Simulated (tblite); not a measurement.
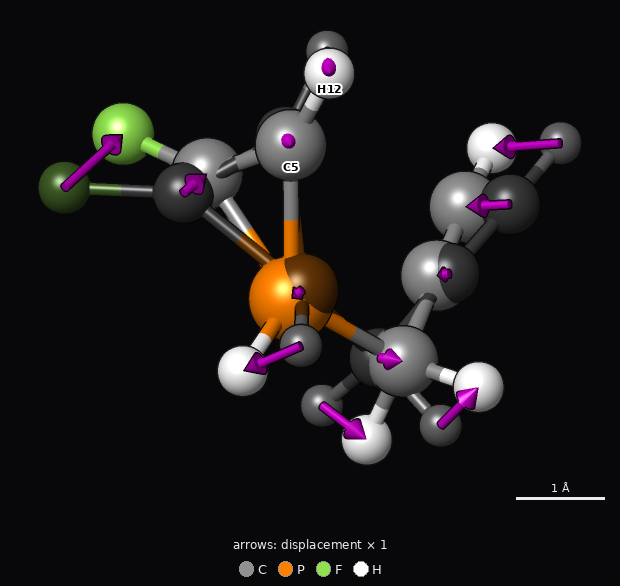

A relaxation of C5H5FP (charge +1). The starting structure is drawn faded, the final one solid; purple arrows show the displacements, at their true length. The two geometries are superimposed by the best rigid fit.

Style: ball-and-stick. Shown from a free direction.

These are results of GFN2-xTB geometry optimisation, gas phase (tblite 0.8.0), not measurements. 

What did the optimiser do to the structure, and how much energy did it gain?

The energy falls by 0.406 eV in 91 geometry steps. The F atom moves most after the best rigid fit: 1.19 Å. Largest moves by element: F 1.19 Å, H 0.99 Å, C 0.59 Å, P 0.18 Å. Some distances before and after: C–F 1.378 → 1.286 Å, C–P 1.790 → 1.839 Å, C–C 1.229 → 1.197 Å, C–P 1.768 → 1.799 Å. Bond angles that change, for instance: C–P–H 120.7° → 115.6°, P–C–H 113.8° → 108.7°, C–P–C 115.8° → 120.9°. Groups turn about C–P by about 50°.
